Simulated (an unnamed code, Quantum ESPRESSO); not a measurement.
# LiHgBr3 (Pm-3m): zone-centre phonons, part 2 of 3

Wanted: the vibrations of LiHgBr3 (Pm-3m) at Γ, by two programs.

Quantum ESPRESSO 7.5; DFT LDA, scalar-relativistic, plane waves, JTH PAW pseudopotentials.

So far. Step 2 (A first look): No gap opens on this mesh, so smearing is kept; the start stands at 313 GPa. Step 4 (Self-consistent run for the response): The cell stands at 0.21 GPa, close enough for stiff modes, while soft ones can move. The relaxed cell has a = 5.379 Å (conventional setting).

The structure was built from a prototype and need not be the compound's stable phase.

**5. Linear response at Γ**

At q = 0 one unit cell holds all displacements; symmetry groups them into irreducible representations that are solved one by one. With smeared occupations no response to a homogeneous field can be asked.

ph.in reads:

```
phonons
&INPUTPH
  prefix       = 'x'
  outdir       = './tmp'
  fildyn       = 'g.dyn'
  tr2_ph       = 1.0d-18
  alpha_mix(1) = 0.4
  nmix_ph      = 8
/
0.000000000 0.000000000 0.000000000
```

Command:

```console
> OMP_NUM_THREADS=1 mpirun -n 4 ph.x -nk 4 -in ph.in > ph.out
```

The log of the run:

```text
[banners, grids, parts of the stress and lines that vanish by symmetry left out]
[banner, memory and clock lines left out]
Program PHONON v.7.5

     ./tmp/x.save/

     file Li.upf: wavefunction(s)  1S 2S 0S 2P 0P renormalized
     file Hg.upf: wavefunction(s)  6S 0S 6P 0P 5D 0D renormalized
     file Br.upf: wavefunction(s)  4S 0S 4P 0P renormalized

     IMPORTANT: XC functional enforced from input :
     Exchange-correlation= PW
                           (   1   4   0   0   0   0   0)
     Any further DFT definition will be discarded
     Please, verify this is what you really want

     G-vector sticks info

     Check: negative core charge=   -0.000008

     negative rho (up, down):  4.277E-05 0.000E+00
     Reading collected, re-writing distributed wavefunctions in ./tmp/

     Number and degeneracy of irreps per q-point
       N         xq(1)         xq(2)         xq(3)   N irreps
       1   0.000000000   0.000000000   0.000000000       5
        3   3   3   3   3

     Calculation of q =    0.0000000   0.0000000   0.0000000

     phonons

     bravais-lattice index     =            0
     lattice parameter (alat)  =      10.1658  a.u.
     unit-cell volume          =    1050.5585 (a.u.)^3
     number of atoms/cell      =            5
     number of atomic types    =            3
     kinetic-energy cut-off    =      50.0000  Ry
     charge density cut-off    =     250.0000  Ry
     convergence threshold     =      1.0E-18
     beta                      =       0.4000
     number of iterations used =            8
     Exchange-correlation= PW
                           (   1   4   0   0   0   0   0)

     celldm(1)=   10.16577  celldm(2)=    0.00000  celldm(3)=    0.00000
     celldm(4)=    0.00000  celldm(5)=    0.00000  celldm(6)=    0.00000

     crystal axes: (cart. coord. in units of alat)
               a(1) = (  1.0000  0.0000  0.0000 )
               a(2) = (  0.0000  1.0000  0.0000 )
               a(3) = (  0.0000  0.0000  1.0000 )

     reciprocal axes: (cart. coord. in units 2 pi/alat)
               b(1) = (  1.0000  0.0000  0.0000 )
               b(2) = (  0.0000  1.0000  0.0000 )
               b(3) = (  0.0000  0.0000  1.0000 )

     Atoms inside the unit cell:

     Cartesian axes

     site n.  atom      mass           positions (alat units)
        1  Li      6.9400   tau(    1) = (    0.00000    0.00000    0.00000  )
        2  Hg    200.5920   tau(    2) = (    0.50000    0.50000    0.50000  )
        3  Br     79.9040   tau(    3) = (    0.00000    0.50000    0.50000  )
        4  Br     79.9040   tau(    4) = (    0.50000    0.00000    0.50000  )
        5  Br     79.9040   tau(    5) = (    0.50000    0.50000    0.00000  )

     Computing dynamical matrix for
                    q = (   0.0000000   0.0000000   0.0000000 )

     49 Sym.Ops. (with q -> -q+G )

     G cutoff =  654.4258  (  70319 G-vectors)     FFT grid: ( 54, 54, 54)
     G cutoff =  523.5407  (  50181 G-vectors)  smooth grid: ( 45, 45, 45)

     number of k points=    35  Marzari-Vanderbilt smearing, width (Ry)=  0.0200
                       cart. coord. in units 2pi/alat
        k(    1) = (   0.0000000   0.0000000   0.0000000), wk =   0.0039062
        k(    2) = (   0.0000000   0.0000000   0.1250000), wk =   0.0234375
        k(    3) = (   0.0000000   0.0000000   0.2500000), wk =   0.0234375
        [... further k-points left out ...]

     PseudoPot. # 1 for Li read from file:
     ./pseudo/Li.upf
     Pseudo is Projector augmented-wave + core cor, Zval =  3.0
     Shape of augmentation charge: BESSEL
     Using radial grid of  865 points,  5 beta functions with:
                l(1) =   0
                l(2) =   0
                l(3) =   0
                l(4) =   1
                l(5) =   1
     Q(r) pseudized with 0 coefficients

     PseudoPot. # 2 for Hg read from file:
     ./pseudo/Hg.upf
     Pseudo is Projector augmented-wave + core cor, Zval = 12.0
     Shape of augmentation charge: SINC**2
     Using radial grid of 1128 points,  6 beta functions with:
                l(1) =   0
                l(2) =   0
                l(3) =   1
                l(4) =   1
                l(5) =   2
                l(6) =   2
     Q(r) pseudized with 0 coefficients

     PseudoPot. # 3 for Br read from file:
     ./pseudo/Br.upf
     Pseudo is Projector augmented-wave + core cor, Zval =  7.0
     Shape of augmentation charge: BESSEL
     Using radial grid of 1062 points,  4 beta functions with:
                l(1) =   0
                l(2) =   0
                l(3) =   1
                l(4) =   1
     Q(r) pseudized with 0 coefficients

     Mode symmetry, O_h (m-3m)  point group:

     Atomic displacements:
     There are    5 irreducible representations

     Representation     1      3 modes -  To be done

     Representation     2      3 modes -  To be done

     Representation     3      3 modes -  To be done

     Representation     4      3 modes -  To be done

     Representation     5      3 modes -  To be done

     Alpha used in Ewald sum =   2.3000

     negative rho (up, down):  4.277E-05 0.000E+00

     Representation #   1 modes #   1   2   3

     Self-consistent Calculation
      thresh= 1.000E-02 alpha_mix =  0.400 |ddv_scf|^2 =  1.143E-07
      thresh= 3.380E-05 alpha_mix =  0.400 |ddv_scf|^2 =  1.955E-09
      thresh= 4.422E-06 alpha_mix =  0.400 |ddv_scf|^2 =  2.764E-10
      thresh= 1.663E-06 alpha_mix =  0.400 |ddv_scf|^2 =  1.396E-11
      thresh= 3.737E-07 alpha_mix =  0.400 |ddv_scf|^2 =  5.499E-13
      thresh= 7.416E-08 alpha_mix =  0.400 |ddv_scf|^2 =  4.347E-15
      thresh= 6.593E-09 alpha_mix =  0.400 |ddv_scf|^2 =  5.524E-16
      thresh= 2.350E-09 alpha_mix =  0.400 |ddv_scf|^2 =  3.618E-18
      thresh= 1.902E-10 alpha_mix =  0.400 |ddv_scf|^2 =  1.950E-19

     End of self-consistent calculation

     Convergence has been achieved

     Representation #   2 modes #   4   5   6

     Self-consistent Calculation
      thresh= 1.000E-02 alpha_mix =  0.400 |ddv_scf|^2 =  5.542E-07
      thresh= 7.444E-05 alpha_mix =  0.400 |ddv_scf|^2 =  1.085E-08
      thresh= 1.042E-05 alpha_mix =  0.400 |ddv_scf|^2 =  9.182E-10
      thresh= 3.030E-06 alpha_mix =  0.400 |ddv_scf|^2 =  1.238E-11
      thresh= 3.519E-07 alpha_mix =  0.400 |ddv_scf|^2 =  8.219E-13
[...]
End of self-consistent calculation

     Convergence has been achieved

     Representation #   3 modes #   7   8   9

     Self-consistent Calculation
[...]
End of self-consistent calculation

     Convergence has been achieved

     Representation #   4 modes #  10  11  12

     Self-consistent Calculation
[...]
End of self-consistent calculation

     Convergence has been achieved

     Representation #   5 modes #  13  14  15

     Self-consistent Calculation
[...]
thresh= 1.777E-05 alpha_mix =  0.400 |ddv_scf|^2 =  2.512E-09
      thresh= 5.012E-06 alpha_mix =  0.400 |ddv_scf|^2 =  7.077E-11
      thresh= 8.413E-07 alpha_mix =  0.400 |ddv_scf|^2 =  4.877E-13
      thresh= 6.984E-08 alpha_mix =  0.400 |ddv_scf|^2 =  6.805E-14
      thresh= 2.609E-08 alpha_mix =  0.400 |ddv_scf|^2 =  6.551E-16
      thresh= 2.560E-09 alpha_mix =  0.400 |ddv_scf|^2 =  1.568E-18
      thresh= 1.252E-10 alpha_mix =  0.400 |ddv_scf|^2 =  4.021E-19

     End of self-consistent calculation

     Convergence has been achieved

     Number of q in the star =    1
     List of q in the star:
          1   0.000000000   0.000000000   0.000000000

     Diagonalizing the dynamical matrix

     q = (    0.000000000   0.000000000   0.000000000 )

 **************************************************************************
     freq (    1) =      -5.195577 [THz] =    -173.305797 [cm-1]
     freq (    2) =      -5.195577 [THz] =    -173.305797 [cm-1]
     freq (    3) =      -5.195577 [THz] =    -173.305797 [cm-1]
     freq (    4) =      -1.035205 [THz] =     -34.530729 [cm-1]
     freq (    5) =      -1.035205 [THz] =     -34.530729 [cm-1]
     freq (    6) =      -1.035205 [THz] =     -34.530729 [cm-1]
     freq (    7) =      -0.021162 [THz] =      -0.705887 [cm-1]
     freq (    8) =      -0.021162 [THz] =      -0.705887 [cm-1]
     freq (    9) =      -0.021162 [THz] =      -0.705887 [cm-1]
     freq (   10) =       1.194053 [THz] =      39.829320 [cm-1]
     freq (   11) =       1.194053 [THz] =      39.829320 [cm-1]
     freq (   12) =       1.194053 [THz] =      39.829320 [cm-1]
     freq (   13) =       5.577640 [THz] =     186.050057 [cm-1]
     freq (   14) =       5.577640 [THz] =     186.050057 [cm-1]
     freq (   15) =       5.577640 [THz] =     186.050057 [cm-1]
 **************************************************************************

     Mode symmetry, O_h (m-3m)  point group:

     freq (   1-   3) =       -173.3  [cm-1]   --> T_1u G_15  G_4- I
     freq (   4-   6) =        -34.5  [cm-1]   --> T_2u G_25  G_5-
     freq (   7-   9) =         -0.7  [cm-1]   --> T_1u G_15  G_4- I
     freq (  10-  12) =         39.8  [cm-1]   --> T_1u G_15  G_4- I
     freq (  13-  15) =        186.1  [cm-1]   --> T_1u G_15  G_4- I
```

Numbers from this step:

```
largest acoustic frequency at the zone centre before the sum rule : -0.71 cm⁻¹
highest optical zone-centre mode (no LO-TO term)                  : 186.1 cm⁻¹
lowest optical zone-centre mode                                   : -173.3 cm⁻¹
```

The acoustic modes at Γ come out as far as 0.7 cm⁻¹ from zero, where they should vanish, a small numerical error. The lowest optical mode is imaginary, 173i cm⁻¹, an instability at this level and on this k mesh.

**6. Zone-centre analysis**

A rigid shift of the crystal must cost nothing, but grids and finite bases break this; the acoustic sum rule is imposed before the matrix is diagonalised again.

dynmat.in reads:

```
&INPUT
  fildyn = 'g.dyn'
  asr    = 'simple'
  fileig = 'dynmat.eig'
/
```

Command:

```console
> dynmat.x -in dynmat.in > dynmat.out
```

The log of the run:

```text
[banner, memory and clock lines left out]
Program DYNMAT v.7.5

     Reading Dynamical Matrix from file g.dyn
     ...Force constants read
     ...epsilon and Z* not read (not found on file)
     A direction for q was not specified:TO-LO splitting will be absent

     Polarizability (A^3 units)
     multiply by 1.000000 for Clausius-Mossotti correction
         0.000000    0.000000    0.000000
         0.000000    0.000000    0.000000
         0.000000    0.000000    0.000000

     IR activities are in (D/A)^2/amu units

# mode   [cm-1]    [THz]      IR
    1   -173.44   -5.1995    0.0000
    2   -173.44   -5.1995    0.0000
    3   -173.44   -5.1995    0.0000
    4    -34.50   -1.0343    0.0000
    5    -34.50   -1.0343    0.0000
    6    -34.50   -1.0343    0.0000
    7     -0.00   -0.0000    0.0000
    8     -0.00   -0.0000    0.0000
    9     -0.00   -0.0000    0.0000
   10     39.82    1.1938    0.0000
   11     39.82    1.1938    0.0000
   12     39.82    1.1938    0.0000
   13    186.06    5.5778    0.0000
   14    186.06    5.5778    0.0000
   15    186.06    5.5778    0.0000

[end of the log left out, with the tail of the file of modes that dynmat.x writes under the same name]
```

This step gave:

```
lowest optical zone-centre mode : -173.4 cm⁻¹
```

Unit eigenvectors of the mass-weighted matrix after the sum rule; no LO-TO term. Modes at Γ, with each element's share of the kinetic energy (negative means imaginary):

```
mode  frequency (cm⁻¹)  Li %  Hg %  Br %
   1            -173.4    94     0     5
   2            -173.4    94     0     5
   3            -173.4    94     0     5
   4             -34.5     0     0   100
   5             -34.5     0     0   100
   6             -34.5     0     0   100
   7               0.0     2    45    54
   8               0.0     2    45    54
   9               0.0     2    45    54
  10              39.8     4    37    59
  11              39.8     4    37    59
  12              39.8     4    37    59
  13             186.1     0    18    82
  14             186.1     0    18    82
  15             186.1     0    18    82
```

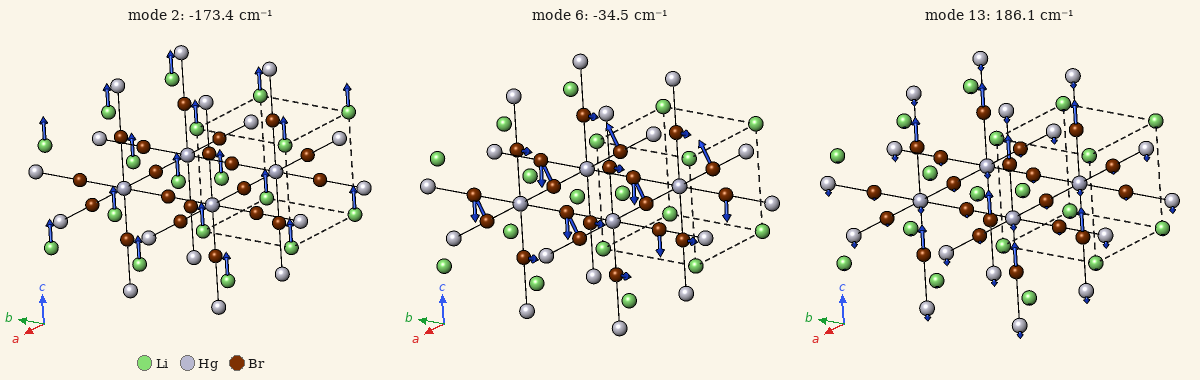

Displacement patterns of modes 2, 6 and 13 at Γ; arrows are exaggerated. 2×2×1 cells are drawn. Some periodic images of atoms are drawn too.

The rule moves no optical mode by more than 0.2 cm⁻¹.

**7. Sum rules set otherwise: a sum rule for molecules or wires on a crystal**

This rule also removes rotations, which suits wires and not a crystal; it is tried to see the harm.

dynmat.in reads:

```
&INPUT
  fildyn = 'g.dyn'
  asr    = 'one-dim'
  fileig = 'dynmat.eig'
/
```

Command:

```console
> dynmat.x -in dynmat.in > dynmat.out
```

The log of the run:

```text
[banner, memory and clock lines left out]
Program DYNMAT v.7.5

     Reading Dynamical Matrix from file g.dyn
     ...Force constants read
     ...epsilon and Z* not read (not found on file)
asr rotation axis in 1D system=    3
     Acoustic Sum Rule: || Z*(ASR) - Z*(orig)|| =    0.000000E+00
     Acoustic Sum Rule: ||dyn(ASR) - dyn(orig)||=    3.770141E-02
     A direction for q was not specified:TO-LO splitting will be absent

     Polarizability (A^3 units)
     multiply by 1.000000 for Clausius-Mossotti correction
         0.000000    0.000000    0.000000
         0.000000    0.000000    0.000000
         0.000000    0.000000    0.000000

     IR activities are in (D/A)^2/amu units

# mode   [cm-1]    [THz]      IR
    1   -173.36   -5.1972    0.0000
    2   -173.36   -5.1972    0.0000
    3   -139.72   -4.1888    0.0000
    4    -34.53   -1.0352    0.0000
    5    -34.53   -1.0352    0.0000
    6     -0.00   -0.0000    0.0000
    7     -0.00   -0.0000    0.0000
    8     -0.00   -0.0000    0.0000
    9      0.00    0.0000    0.0000
   10     19.48    0.5840    0.0000
   11     39.82    1.1938    0.0000
   12     39.82    1.1938    0.0000
   13    183.04    5.4874    0.0000
   14    186.05    5.5777    0.0000
   15    186.05    5.5777    0.0000

[end of the log left out, with the tail of the file of modes that dynmat.x writes under the same name]
```

The program raised no error, yet the settings are not those of a careful run.

The fault: a sum rule for molecules or wires on a crystal; 1 optical mode is projected out to zero frequency, as if it were a rotation.

For a crystal the rule has to be 'simple' or 'crystal'.

Zone-centre frequencies as printed; negative means imaginary. Modes:

```
mode  frequency (cm⁻¹)
   1            -173.4
   2            -173.4
   3            -139.7
   4            -34.53
   5            -34.53
   6                 0
   7                 0
   8                 0
   9                 0
  10             19.48
  11             39.82
  12             39.82
  13               183
  14             186.1
  15             186.1
```

(Part 2 of 3 ends here.)

[Host names and launcher messages were left out of these logs when they were recorded.]

[Logs are printed without paths, hosts, clocks, repeated set-up lines and the standing remarks that a program may print on its own settings, such as how far it seeks lower states.]

[Hosts, paths, dates, database ids (printed as entryN), source tags and the programs' standing remarks are cut or masked in the printed files.]
